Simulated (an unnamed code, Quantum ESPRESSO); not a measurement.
# The work function of Li(100), 7 layers, level by level, part 2 of 5

Aim: the work function of each face of Li(100), 7 layers, and how it moves with functional, pseudopotentials and boundary condition.

Quantum ESPRESSO 7.5; plane-wave DFT, PBE, GBRV ultrasoft pseudopotentials; geometry and cross-check by the unnamed code with PAW datasets.

So far. Step 2 (Relaxation with the unnamed code):  Held were the atoms numbered 3, 4 and 5; the forces quoted are those on the free ones.

**3. Ground state**

The work function is the vacuum level less the Fermi level, so the run needs a vacuum wide enough for a flat potential.

Level of this step: plane-wave DFT, PBE, GBRV ultrasoft pseudopotentials (Quantum ESPRESSO 7.5).

The input, scf.in:

```
&control
  prefix = 'scf'
  outdir = './out'
  pseudo_dir = './pseudo'
  calculation = 'scf'
  tprnfor = .true.
/
&system
  ibrav = 0
  nat = 7
  ntyp = 1
  ecutwfc = 40
  ecutrho = 200
  occupations = 'smearing'
  smearing = 'mv'
  degauss = 0.02
/
&electrons
  conv_thr = 1e-07
  mixing_beta = 0.4
  electron_maxstep = 120
  mixing_mode = 'local-TF'
/
ATOMIC_SPECIES
  Li  6.9400  li_pbe_v1.4.uspp.F.UPF
CELL_PARAMETERS angstrom
  3.49000000000000 0.00000000000000 0.00000000000000
  0.00000000000000 3.49000000000000 0.00000000000000
  0.00000000000000 0.00000000000000 26.47000000000000
ATOMIC_POSITIONS crystal
  Li  0.000000000000 0.000000000000 0.306102477872
  Li  0.500000000000 0.500000000000 0.372340348555
  Li  0.000000000000 0.000000000000 0.434076312800
  Li  0.500000000000 0.500000000000 0.500000000000
  Li  0.000000000000 0.000000000000 0.565923687200
  Li  0.500000000000 0.500000000000 0.627659657705
  Li  0.000000000000 0.000000000000 0.693897510521
K_POINTS automatic
  8 8 1 0 0 0
```

Run with:

```console
$ OMP_NUM_THREADS=1 mpirun -n 2 pw.x -nk 2 -in scf.in > scf.out
```

Log:

```text
Program PWSCF v.7.5 starts
[citation notice left out]

     Parallel version (MPI & OpenMP), running on       2 processor cores
     Number of MPI processes:                 2
     Threads/MPI process:                     1

     MPI processes distributed on     1 nodes
[...]
Current dimensions of program PWSCF are:
     Max number of different atomic species (ntypx) = 10
     Max number of k-points (npk) =  40000
     Max angular momentum in pseudopotentials (lmaxx) =  4
     Message from routine setup:
     using ibrav=0 with symmetry is DISCOURAGED, use correct ibrav instead

     K-points division:     npool     =       2
     Subspace diagonalization in iterative solution of the eigenvalue problem:
     a serial algorithm will be used

     G-vector sticks info
     --------------------
     sticks:   dense  smooth     PW     G-vecs:    dense   smooth      PW
     Sum         681     553    177               103745    74449   12719

     Using Slab Decomposition

     bravais-lattice index     =            0
     lattice parameter (alat)  =       6.5951  a.u.
     unit-cell volume          =    2175.7119 (a.u.)^3
     number of atoms/cell      =            7
     number of atomic types    =            1
     number of electrons       =        21.00
     number of Kohn-Sham states=           15
     kinetic-energy cutoff     =      40.0000  Ry
     charge density cutoff     =     200.0000  Ry
     scf convergence threshold =      1.0E-07
     mixing beta               =       0.4000
     number of iterations used =            8  local-TF  mixing
     Exchange-correlation=  SLA  PW   PBX  PBC
                           (   1   4   3   4   0   0   0)

     celldm(1)=   6.595144  celldm(2)=   0.000000  celldm(3)=   0.000000
     celldm(4)=   0.000000  celldm(5)=   0.000000  celldm(6)=   0.000000

     crystal axes: (cart. coord. in units of alat)
               a(1) = (   1.000000   0.000000   0.000000 )
               a(2) = (   0.000000   1.000000   0.000000 )
               a(3) = (   0.000000   0.000000   7.584527 )

     reciprocal axes: (cart. coord. in units 2 pi/alat)
               b(1) = (  1.000000  0.000000  0.000000 )
               b(2) = (  0.000000  1.000000  0.000000 )
               b(3) = (  0.000000  0.000000  0.131847 )

     PseudoPot. # 1 for Li read from file:
     ./pseudo/li_pbe_v1.4.uspp.F.UPF
     Pseudo is Ultrasoft, Zval =  3.0
     Generated by new atomic code, or converted to UPF format
     Using radial grid of  751 points,  5 beta functions with:
                l(1) =   0
                l(2) =   0
                l(3) =   0
                l(4) =   1
                l(5) =   1
     Q(r) pseudized with 10 coefficients,  rinner =    1.150   1.150   1.150

     atomic species   valence    mass     pseudopotential
     Li                3.00     6.94000     Li( 1.00)

     16 Sym. Ops., with inversion, found

   Cartesian axes

     site n.     atom                  positions (alat units)
         1        Li     tau(   1) = (   0.0000000   0.0000000   2.3216426  )
         2        Li     tau(   2) = (   0.5000000   0.5000000   2.8240255  )
         3        Li     tau(   3) = (   0.0000000   0.0000000   3.2922636  )
         4        Li     tau(   4) = (   0.5000000   0.5000000   3.7922636  )
         5        Li     tau(   5) = (   0.0000000   0.0000000   4.2922636  )
         6        Li     tau(   6) = (   0.5000000   0.5000000   4.7605018  )
         7        Li     tau(   7) = (   0.0000000   0.0000000   5.2628846  )

     number of k points=    15  Marzari-Vanderbilt smearing, width (Ry)=  0.0200
                       cart. coord. in units 2pi/alat
        k(    1) = (   0.0000000   0.0000000   0.0000000), wk =   0.0312500
        k(    2) = (   0.0000000   0.1250000   0.0000000), wk =   0.1250000
        k(    3) = (   0.0000000   0.2500000   0.0000000), wk =   0.1250000
        k(    4) = (   0.0000000   0.3750000   0.0000000), wk =   0.1250000
        k(    5) = (   0.0000000  -0.5000000   0.0000000), wk =   0.0625000
        k(    6) = (   0.1250000   0.1250000   0.0000000), wk =   0.1250000
        k(    7) = (   0.1250000   0.2500000   0.0000000), wk =   0.2500000
        k(    8) = (   0.1250000   0.3750000   0.0000000), wk =   0.2500000
        k(    9) = (   0.1250000  -0.5000000   0.0000000), wk =   0.1250000
        k(   10) = (   0.2500000   0.2500000   0.0000000), wk =   0.1250000
[...]
k(   15) = (  -0.5000000  -0.5000000   0.0000000), wk =   0.0312500

     Dense  grid:   103745 G-vectors     FFT dimensions: (  30,  30, 225)

     Smooth grid:    74449 G-vectors     FFT dimensions: (  27,  27, 216)

     Initial potential from superposition of free atoms

     starting charge      17.8448, renormalised to      21.0000

     negative rho (up, down):  1.471E-04 0.000E+00
     Starting wfcs are   35 randomized atomic wfcs

     Self-consistent Calculation

     iteration #  1     ecut=    40.00 Ry     beta= 0.40
     Davidson diagonalization with overlap
     ethr =  1.00E-02,  avg # of iterations =  2.3

     negative rho (up, down):  1.638E-04 0.000E+00

     total energy              =    -101.66546297 Ry
     estimated scf accuracy    <       1.30106220 Ry

     iteration #  2     ecut=    40.00 Ry     beta= 0.40
[...]
negative rho (up, down):  2.560E-04 0.000E+00

[...]
total energy              =    -101.19680212 Ry
     estimated scf accuracy    <       0.73190735 Ry

     iteration #  3     ecut=    40.00 Ry     beta= 0.40
[...]
negative rho (up, down):  2.624E-05 0.000E+00

[...]
total energy              =    -101.23351506 Ry
     estimated scf accuracy    <       0.02471721 Ry

     iteration #  4     ecut=    40.00 Ry     beta= 0.40
[...]
negative rho (up, down):  1.986E-07 0.000E+00

[...]
total energy              =    -101.25301940 Ry
     estimated scf accuracy    <       0.00497218 Ry

     iteration #  5     ecut=    40.00 Ry     beta= 0.40
[...]
total energy              =    -101.25297925 Ry
     estimated scf accuracy    <       0.00088708 Ry

     iteration #  6     ecut=    40.00 Ry     beta= 0.40
[...]
total energy              =    -101.25317849 Ry
     estimated scf accuracy    <       0.00028724 Ry

     iteration #  7     ecut=    40.00 Ry     beta= 0.40
[...]
total energy              =    -101.25302213 Ry
     estimated scf accuracy    <       0.00033243 Ry

     iteration #  8     ecut=    40.00 Ry     beta= 0.40
[...]
total energy              =    -101.25303180 Ry
     estimated scf accuracy    <       0.00008702 Ry

     iteration #  9     ecut=    40.00 Ry     beta= 0.40
[...]
total energy              =    -101.25304412 Ry
     estimated scf accuracy    <       0.00002529 Ry

     iteration # 10     ecut=    40.00 Ry     beta= 0.40
[...]
total energy              =    -101.25304942 Ry
     estimated scf accuracy    <       0.00001873 Ry

     iteration # 11     ecut=    40.00 Ry     beta= 0.40
[...]
total energy              =    -101.25305199 Ry
     estimated scf accuracy    <       0.00000707 Ry

     iteration # 12     ecut=    40.00 Ry     beta= 0.40
[...]
negative rho (up, down):  7.933E-06 0.000E+00

[...]
total energy              =    -101.25305640 Ry
     estimated scf accuracy    <       0.00000139 Ry

     iteration # 13     ecut=    40.00 Ry     beta= 0.40
[...]
negative rho (up, down):  4.201E-06 0.000E+00

[...]
total energy              =    -101.25305634 Ry
     estimated scf accuracy    <       0.00000058 Ry

     iteration # 14     ecut=    40.00 Ry     beta= 0.40
[...]
negative rho (up, down):  1.162E-05 0.000E+00

[...]
End of self-consistent calculation

          k = 0.0000 0.0000 0.0000 (  9381 PWs)   bands (ev):

   -48.4570 -48.4570 -47.7418 -47.7108 -47.7084 -47.6695 -47.6695  -4.5598
    -4.1221  -3.3860  -2.4251  -1.3674  -0.3732   0.8211   1.7892

          k = 0.0000 0.1250 0.0000 (  9345 PWs)   bands (ev):

   -48.4568 -48.4568 -47.7412 -47.7104 -47.7084 -47.6696 -47.6696  -4.4151
    -3.9775  -3.2402  -2.2802  -1.2209  -0.2269   0.9551   1.9516

          k = 0.0000 0.2500 0.0000 (  9315 PWs)   bands (ev):

   -48.4564 -48.4564 -47.7397 -47.7093 -47.7084 -47.6699 -47.6698  -3.9788
    -3.5435  -2.8064  -1.8596  -0.8249   0.0800   0.7004   1.4295

          k = 0.0000 0.3750 0.0000 (  9264 PWs)   bands (ev):

   -48.4559 -48.4559 -47.7382 -47.7083 -47.7082 -47.6701 -47.6701  -3.2461
    -2.8201  -2.1019  -1.2419  -0.8695  -0.5855  -0.5302   1.1189

          k = 0.0000-0.5000 0.0000 (  9322 PWs)   bands (ev):

   -48.4558 -48.4558 -47.7375 -47.7083 -47.7077 -47.6702 -47.6702  -2.2264
    -2.1949  -1.8584  -1.7696  -1.2603  -1.1204  -0.8130   1.1139

          k = 0.1250 0.1250 0.0000 (  9333 PWs)   bands (ev):

   -48.4566 -48.4566 -47.7406 -47.7100 -47.7084 -47.6697 -47.6697  -4.2704
    -3.8328  -3.0934  -2.1332  -1.0706  -0.0735   1.1038   2.1333

[...]
the Fermi energy is    -1.1288 ev

!    total energy              =    -101.25305639 Ry
     estimated scf accuracy    <       0.00000005 Ry
     smearing contrib. (-TS)   =      -0.00182606 Ry
     internal energy E=F+TS    =    -101.25123033 Ry

     The total energy is F=E-TS. E is the sum of the following terms:
     one-electron contribution =    -390.79001701 Ry
     hartree contribution      =     185.22839520 Ry
     xc contribution           =     -23.52690518 Ry
     ewald contribution        =     127.83729667 Ry

     convergence has been achieved in  14 iterations

     Forces acting on atoms (cartesian axes, Ry/au):

     atom    1 type  1   force =     0.00000000    0.00000000    0.00023537
     atom    2 type  1   force =     0.00000000    0.00000000   -0.00008049
     atom    3 type  1   force =     0.00000000    0.00000000    0.00051545
     atom    4 type  1   force =     0.00000000    0.00000000    0.00000000
     atom    5 type  1   force =     0.00000000    0.00000000   -0.00051545
     atom    6 type  1   force =     0.00000000    0.00000000    0.00008049
     atom    7 type  1   force =     0.00000000    0.00000000   -0.00023537

     Total force =     0.000809     Total SCF correction =     0.000142
     SCF correction compared to forces is large: reduce conv_thr to get better values

[...]
=------------------------------------------------------------------------------=
   JOB DONE.
=------------------------------------------------------------------------------=
```

Numbers from this step:

| Property | Result |
| --- | --- |
| free energy | -1377.6180 eV |
| Fermi energy | -1.129 eV |

The run needed 14 iterations to bring the estimated error under 1e-07 Ry; the largest force on any atom, held or free, is 0.01 eV/Å.

**4. Electrostatic potential**

The vacuum level is read from the electrostatic potential (plot_num = 11), averaged over planes.

The input, pot.in:

```
&inputpp
  prefix = 'scf'
  outdir = './out'
  filplot = 'pot.dat'
  plot_num = 11
/
```

Run with:

```console
$ OMP_NUM_THREADS=1 mpirun -n 2 pp.x -in pot.in > pot.out
```

Log:

```text
[banner, memory and clock lines left out]
Program POST-PROC v.7.5 starts

          URL

     ./out/scf.save/

     IMPORTANT: XC functional enforced from input :
     Exchange-correlation= PBE
                           (   1   4   3   4   0   0   0)
     Any further DFT definition will be discarded
     Please, verify this is what you really want

     negative rho (up, down):  1.162E-05 0.000E+00

     Calling punch_plot, plot_num =  11
     Writing data to file  pot.dat
     Message from routine chdens:
     namelist plot not found or invalid, exiting
```

Read from the output:

| Quantity | Value |
| --- | --- |
| work function of the upper face | 2.978 eV |
| slope of the potential above | 0.001104 eV/Å |
| upper vacuum line continued to the top atoms, over the Fermi level | 2.972 eV |
| work function of the lower face | 2.978 eV |
| slope of the potential below | -7.80e-4 eV/Å |
| lower vacuum line continued to the bottom atoms, over the Fermi level | 2.974 eV |

The potential energy, planar mean oscillates, so the rows of the table below give means over windows of 1.65 Å about each position, cut where the curve ends. Its maxima inside the range that stand out by 2 % of the span (Å: eV): 9.1: 0.661, 10.7: 0.356, 12.4: 0.669, 14.1: 0.669, 15.8: 0.356, 17.4: 0.661. Its minima: 8.1: -1.23, 9.9: -0.869, 11.4: -0.903, 13.3: -0.921, 15.1: -0.903, 16.6: -0.869, 18.4: -1.23.

Electrostatic potential energy of an electron; zero at the Fermi level. Potential energy, planar mean against z; means over each step:

```csv
z (Å),"potential energy, planar mean (eV)"
0.82,2.98
2.47,2.98
4.12,2.97
5.77,2.77
7.42,0.457
9.07,-0.166
10.72,-0.353
12.37,-0.134
14.02,-0.137
15.67,-0.353
17.32,-0.157
18.97,0.314
20.62,2.74
22.27,2.97
23.92,2.98
25.57,2.98
```

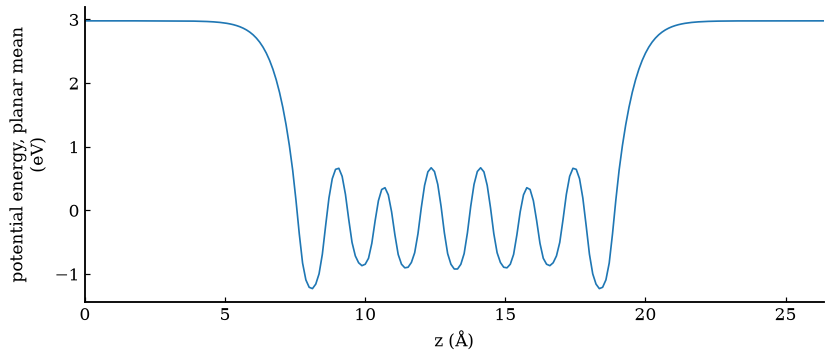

Potential energy, planar mean, plotted against z.

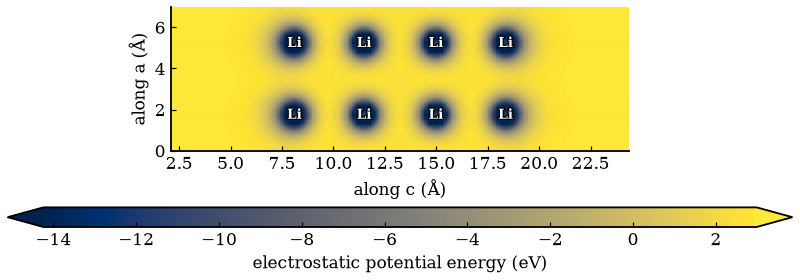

Electrostatic potential energy in the ca plane at fractional y = 0.000, with atoms of Li within 0.2 Å of it. With pseudopotentials it is smooth inside the atoms' cores, unlike the true potential. The map starts off the cell's origin, so that atoms lie inside it. The far vacuum is left out of the map.

The vacuum is flat to 1.1 meV/Å, so its level is well defined. Inside the slab the curve depends on the local part of the pseudopotentials; only the vacuum level has a meaning of its own.

**5. Planar and running averages**

average.x takes the planar mean and smooths it over a window of one repeat.

The input, avg.in:

```
1
pot.dat
1.0
607
3
3.2975720875
```

Run with:

```console
$ OMP_NUM_THREADS=1 average.x < avg.in > avg.out
```

Log:

```text
[banner, memory and clock lines left out]
Program AVERAGE v.7.5 starts

          URL

     Reading header from file  pot.dat
     Reading data from file  pot.dat
     Output written to file avg.dat

[...]
```

Read from the output:

| Property | Result |
| --- | --- |
| average.x's running mean inside the slab, on the run's own zero | -1.358 eV |
| mean potential by an exact Fourier window inside the slab, on the run's own zero | -1.357 eV |

The potential energy (planar mean) oscillates, so the rows of the table below give means over windows of 1.7 Å about each position, cut where the curve ends. Its maxima inside the range that stand out by 2 % of the span (Å: eV): 9.0: 0.669, 10.7: 0.361, 12.4: 0.665, 14.1: 0.669, 15.8: 0.357, 17.5: 0.665. Its minima: 8.1: -1.23, 9.9: -0.866, 11.5: -0.908, 13.3: -0.930, 15.0: -0.906, 16.6: -0.870, 18.4: -1.23.

Electrostatic potential energy of an electron; zero at the Fermi level; window 1.7450 Å. Potential energy against z; means over each step:

```csv
z (Å),planar mean (eV),running mean (eV)
0.85,2.98,2.98
2.55,2.98,2.98
4.25,2.97,2.96
5.95,2.69,2.58
7.65,0.0470,0.323
9.35,-0.167,-0.228
11.05,-0.345,-0.305
12.75,-0.178,-0.185
14.45,-0.169,-0.203
16.15,-0.332,-0.296
17.85,-0.303,-0.259
19.55,1.56,1.43
21.25,2.90,2.87
22.95,2.98,2.97
24.65,2.98,2.98
26.35,2.98,2.98
```

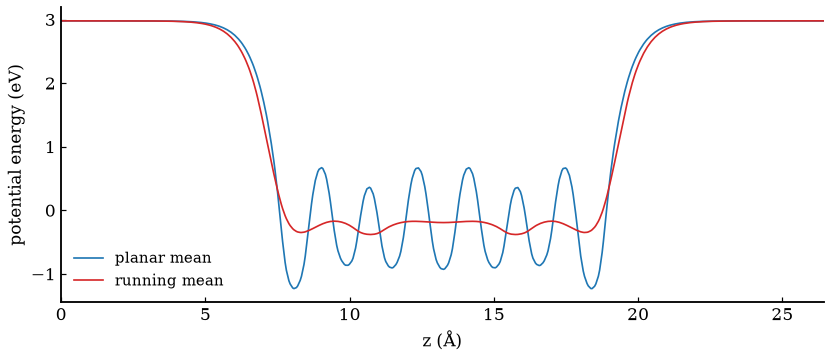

Potential energy, plotted against z.

Where the running mean is not flat inside, average.x's window, rounded to the grid, doesn't match the spacings there.

**6. Valence density**

The density shows how far the electrons spill into the vacuum.

The input, rho.in:

```
&inputpp
  prefix = 'scf'
  outdir = './out'
  filplot = 'rho.dat'
  plot_num = 0
/
```

Run with:

```console
$ OMP_NUM_THREADS=1 mpirun -n 2 pp.x -in rho.in > rho.out
```

Log:

```text
[banner, memory and clock lines left out]
Program POST-PROC v.7.5 starts

          URL

     ./out/scf.save/

     IMPORTANT: XC functional enforced from input :
     Exchange-correlation= PBE
                           (   1   4   3   4   0   0   0)
     Any further DFT definition will be discarded
     Please, verify this is what you really want

     negative rho (up, down):  1.162E-05 0.000E+00

     Calling punch_plot, plot_num =   0
     Writing data to file  rho.dat
     Message from routine chdens:
     namelist plot not found or invalid, exiting
```

Read from the output:

```
electrons by integration : 21.00 e
```

The valence density, planar mean oscillates, so the rows of the table below give means over windows of 1.71 Å about each position, cut where the curve ends. Its maxima inside the range that stand out by 2 % of the span (Å: e/Å³): 8.1: 0.374, 9.9: 0.382, 11.5: 0.378, 13.3: 0.365, 14.9: 0.378, 16.6: 0.382, 18.4: 0.374. Its minima: 8.9: 0.0536, 10.7: 0.0534, 12.4: 0.0513, 14.1: 0.0513, 15.8: 0.0534, 17.5: 0.0536.

Mean over planes. Table of valence density, planar mean by z; means over each step:

```csv
z (Å),"valence density, planar mean (e/Å³)"
2.56,1.0e-5
4.28,2.6e-4
5.98,0.00484
7.70,0.123
9.41,0.145
11.12,0.146
12.82,0.142
14.54,0.144
16.25,0.147
17.96,0.139
19.66,0.0162
21.38,0.00114
23.09,4.9e-5
24.79,1.9e-6
```

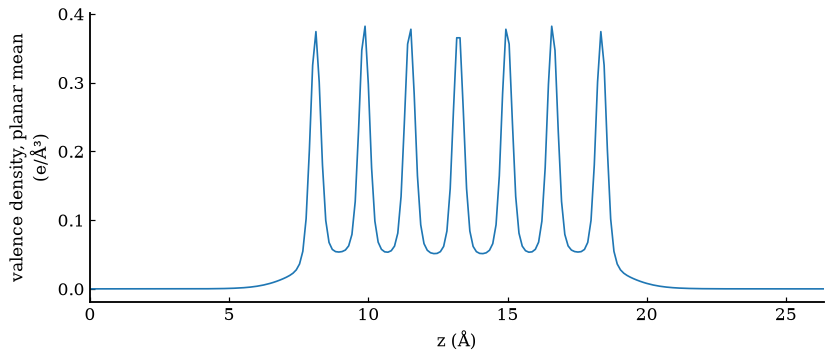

Valence density, planar mean, plotted against z.

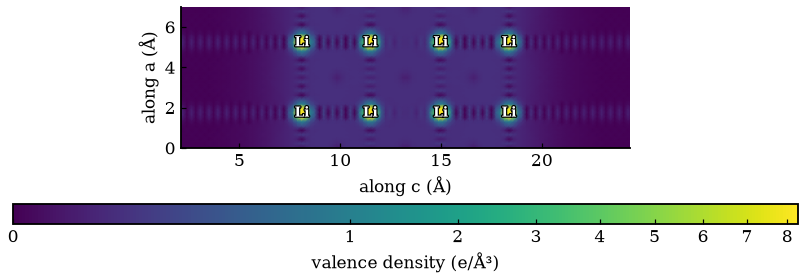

Valence density in the ca plane at fractional y = 0.000, with atoms of Li within 0.2 Å of it. It is the smooth field of the valence electrons, not physical close to the nuclei. The map starts off the cell's origin, so that atoms lie inside it. The colour scale is stretched toward low values. The far vacuum is left out of the map.

The density integrates to 21.000 electrons, as the 21 of the input ask.

(Continued in part 3 of 5.)

[Logs are printed without paths, hosts, clocks, repeated set-up lines and the standing remarks that a program may print on its own settings, such as how far it seeks lower states.]

[Hosts, paths, dates, database ids (printed as entryN), source tags and the programs' standing remarks are cut or masked in the printed files.]

[Maps of the electrostatic potential energy from the unnamed code leave out the sawtooth potential of an applied field or a dipole correction, so their vacuum need not be flat; planar profiles and work functions include it.]
